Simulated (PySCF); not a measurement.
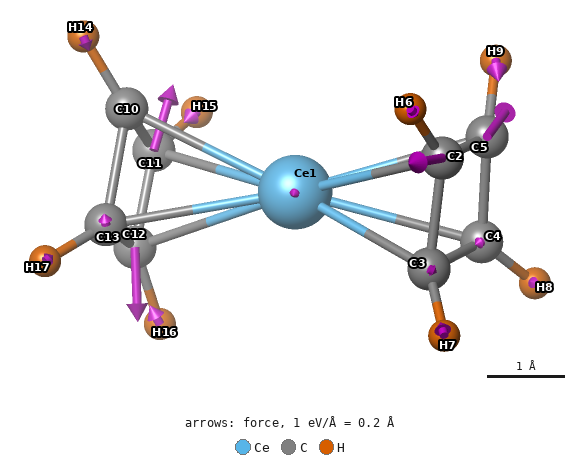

Starting geometry of C₈H₈Ce with the computed forces as purple arrows. Style: ball-and-stick. Shown at a tilt.

The start is a saddle point found before, displaced along its imaginary mode.

The calculation used RKS r2SCAN, Ce lcecp-2-SVP with ECP46, C def2-SVP, H def2-SVP; non-relativistic Hamiltonian with scalar-relativistic core potentials; density fitting in PySCF 2.14.0.

The input:
```
mol = gto.M(atom='''
Ce     0.00029     0.00218    -0.00000
C      0.98157     0.20690     2.44641
C     -0.22769     1.05138     2.24784
C     -1.01001    -0.32374     2.28752
C      0.30294    -0.94020     2.48609
H      2.07917     0.45811     2.37269
H     -0.47144     2.03272     2.76267
H     -2.00404    -0.63033     2.67463
H      0.61699    -2.05050     2.28465
C      1.02407    -0.31184    -2.25909
C     -0.31693    -0.94587    -2.46112
C     -0.96751     0.21879    -2.47484
C      0.21370     1.04571    -2.27281
H      2.00303    -0.60825    -2.73196
H     -0.63701    -2.04035    -2.33254
H     -2.08019     0.48018    -2.31535
H      0.45143     2.04287    -2.71477''',
    basis={'Ce': 'lcecp-2-SVP', 'C': 'def2-SVP', 'H': 'def2-SVP'},
    ecp={'Ce': 'lcecp-2-SVP'},
    charge=0, spin=0)
mf = dft.RKS(mol, xc='R2SCAN')
mf.grids.atom_grid = (50, 194)  # f atoms: at least (60, 302), unpruned
mf = mf.density_fit()  # Ce AutoAux, C def2-universal-JKFIT, H def2-universal-JKFIT
mf.conv_tol = 1e-08; mf.max_cycle = 55
mf.kernel(dm0)
# quasi-Newton relaxation in Cartesian coordinates to a largest gradient under 0.00045 Eh/bohr, steps kept in the point group
```

Launched with:
```bash
OMP_NUM_THREADS=4 python run.py
```

Is this structure relaxed? If not, where do the atoms go?

It isn't relaxed: the largest force vector, on C5, is 5.21 eV/Å. The final displacements have little in common with the starting forces (cosine between the two patterns 0.08). After 38 geometry steps the energy has fallen by 2.505 eV. The largest force component goes from 4.9 to 0.0093 eV/Å. The atom that moves furthest after the best rigid fit is H17 (1.45 Å). Largest moves by element: H 1.45 Å, Ce 1.06 Å, C 0.95 Å. Among the contacts that change: Ce1–C2 2.644 → 2.431 Å, C2–C5 1.333 → 1.469 Å, C3–C4 1.583 → 1.468 Å, C10–C13 1.581 → 1.476 Å. Among the angles between lasting bonds that change: Ce1–C4–H8 135.3° → 117.3°, Ce1–C2–H6 108.5° → 126.2°, Ce1–C3–H7 142.5° → 126.3°. Cost: 9.3 min on 4 threads of Arm Neoverse V1, with other jobs on the host, peak memory 3.8 GiB.
